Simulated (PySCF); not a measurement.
Run report: C₃H₁₂AsGa, excited-state calculation

System: C₃H₁₂AsGa.
Method: TDA PBE0/def2-SVPD, vertical, gas phase, core orbitals frozen in the response (PySCF 2.14.0).

The geometry comes from this level: GFN2-xTB. It belongs to a series of runs on one base structure; here: PBE0/def2-SVPD; 3 states, TDA; conv 1e-07.

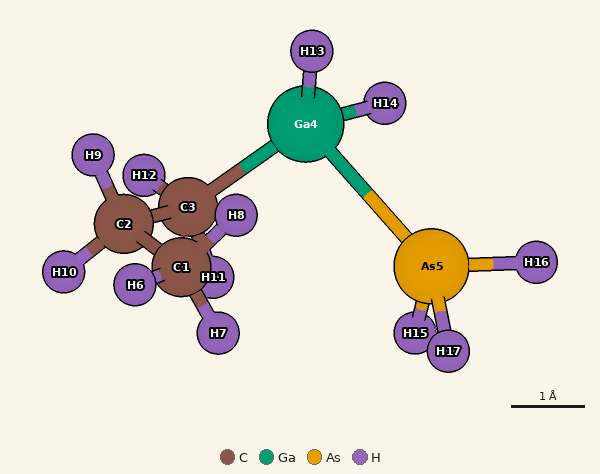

Fig. 1: The input geometry (ball-and-stick view, seen at a tilt; atoms are numbered from 1 in the order of the input). Sticks mark near contacts. Bond lengths as drawn: As–Ga 2.79 Å, As–H 1.49 to 1.50 Å, C–C 1.52 to 1.53 Å, C–Ga 2.04 Å, C–H 1.09 to 1.10 Å and Ga–H 1.57 to 1.59 Å.

**The input**
```
{"job": {"kind": "uv", "xc": "PBE0", "basis": "def2-SVPD", "nstates": 3, "ntriplets": 0, "tda": true, "scf": {"conv": 1e-07}}, "charge": 0, "multiplicity": 1}
C     -1.415325    -0.805478     0.649548
C     -1.800244     0.586357     0.165860
C     -0.657755     1.231542    -0.628839
Ga     1.091164     1.299161     0.412555
As     2.079042    -1.248441    -0.162655
H     -2.252475    -1.296987     1.141036
H     -1.092458    -1.424529    -0.193954
H     -0.585769    -0.729632     1.363195
H     -2.034336     1.210002     1.035001
H     -2.704501     0.522704    -0.449646
H     -0.495172     0.656766    -1.555086
H     -0.971351     2.233602    -0.953653
H      1.182122     1.259659     1.982404
H      2.419831     1.846661    -0.261291
H      1.860975    -1.140487    -1.631390
H      3.534877    -1.460960    -0.390769
H      1.834376    -2.727912    -0.233301
```

The first line tells a small driver script what to run in PySCF; the rest is the geometry in Å.

Hardware: 1 CPU thread, shared host.

Launched with:
```bash
OMP_NUM_THREADS=1 python <driver script> task.json out
```

**What the program printed**
```
final grid: 124456 points
cycle   1  E = -4280.8910210558  dE = -1.220e+00  |g| = 5.955e-01  |ddm| = 5.183e+00
cycle   2  E = -4280.8587059266  dE =  3.232e-02  |g| = 7.362e-01  |ddm| = 1.483e+00
cycle   3  E = -4280.9518308581  dE = -9.312e-02  |g| = 5.289e-02  |ddm| = 8.683e-01
cycle   4  E = -4280.9524851724  dE = -6.543e-04  |g| = 2.017e-02  |ddm| = 1.063e-01
cycle   5  E = -4280.9525790324  dE = -9.386e-05  |g| = 5.449e-03  |ddm| = 3.224e-02
cycle   6  E = -4280.9525859107  dE = -6.878e-06  |g| = 1.184e-03  |ddm| = 8.665e-03
cycle   7  E = -4280.9525862236  dE = -3.129e-07  |g| = 2.056e-04  |ddm| = 2.303e-03
cycle   8  E = -4280.9525862328  dE = -9.108e-09  |g| = 7.267e-05  |ddm| = 4.730e-04
converged SCF energy = -4280.9525862328

Static polarisability (au): isotropic 105.760, principal 91.594 106.442 119.243

Singlet excitations
state   eV       nm        f      main configurations
  1   5.1970    238.6   0.00678   H->L 0.98
  2   5.5507    223.4   0.01396   H-1->L 0.98
  3   6.3438    195.4   0.02074   H->L+1 0.96
```

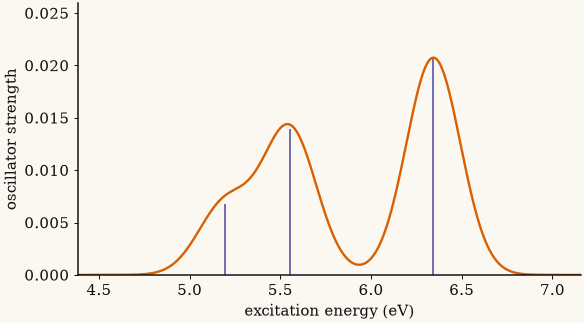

Fig. 2: Computed excitations as sticks (degenerate states added up, dark ones marked on the axis), with a Gaussian envelope of 0.35 eV full width at half maximum, scaled to the tallest. Of the 3 states the lowest lies at 5.20 eV (f = 0.007); the strongest line is at 6.34 eV, or 195 nm (f = 0.021).

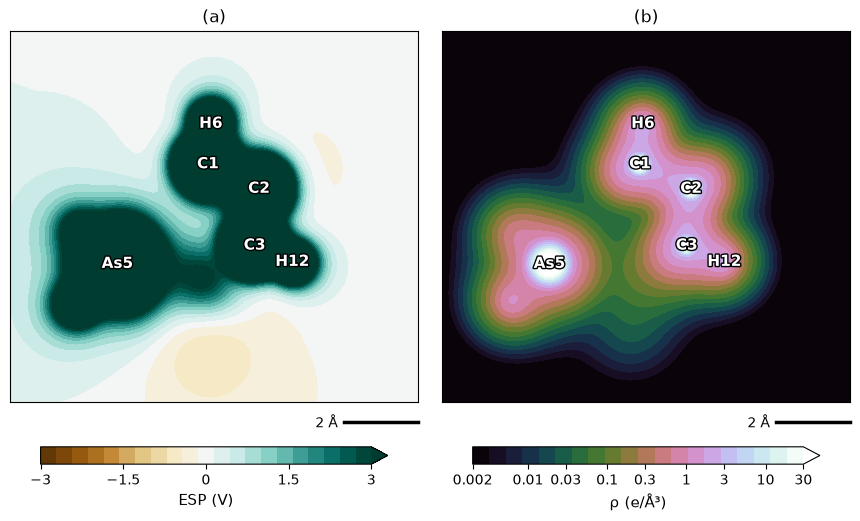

Fig. 3: (a) molecular electrostatic potential; (b) total electron density on the plane of atoms C2, C1 and H6. The section cuts through C, As and H sites. C–C (1.52 Å): ρ is about 1.7 e/Å³ halfway. C–H (1.09 Å): ρ is about 1.9 e/Å³ halfway.

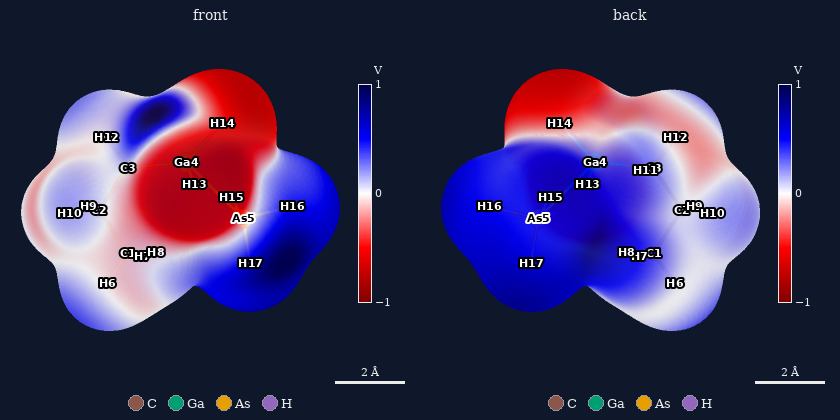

Fig. 4: The molecular electrostatic potential painted on the density surface at 0.001 e/bohr³, seen at a tilt and from behind; red is negative and blue positive.

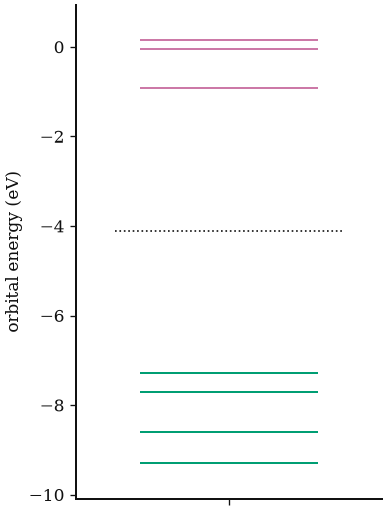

Fig. 5: Orbital energies near the frontier; the dotted line parts filled from empty levels, and levels within 0.02 eV of each other stand side by side. Highest filled −7.29 eV, lowest empty −0.92 eV, 6.37 eV apart.

**Summary**

- outcome: converged
- total energy: −4280.952586 hartree
- HOMO: −7.29 eV
- LUMO: −0.92 eV
- dipole moment: 2.41 D
- mean polarisability: 105.76 a.u.
- lowest excitation: 5.20 eV
- wall time: 35 s
- peak memory: 0.89 GiB

Settings noted for this run: PBE0/def2-SVPD; 3 states, TDA; conv 1e-07. Spin–orbit coupling is left out, which matters for the heavy atoms.

Hardware: one thread of Intel Xeon Platinum 8488C. The machine was shared with other jobs.
